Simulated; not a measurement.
System: the Bk⁻ ion, configuration [Rn] 5f10 7s2 (high spin). It sits in a hard spherical wall of radius 12 bohr. Method: scalar-relativistic Kohn-Sham, PBE, spin-polarised, spherical densities, point nucleus; computed with the in-house radial solver.

```
Z 97
configuration [Rn] 5f10 7s2 6d0 7p0 6f0
relativity scalar-relativistic
functional pbe,pbe
spin polarised
nucleus point
wall 12 bohr
c 137.035999084
```

Wanted: the electron density ρ(r) on a logarithmic scale.

The density falls from 3.8×10⁶ electrons/bohr³ at the inner end (r = 0.00052 bohr). The steps in the slope mark the shells; the radial density has its minima at 0.016, 0.069 and 0.19 bohr. The wall forces the density to zero at its radius.

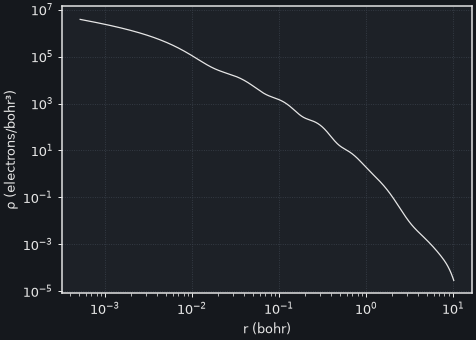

Time and hardware: the run behind this took 0.69 s on one thread (processor not recorded).
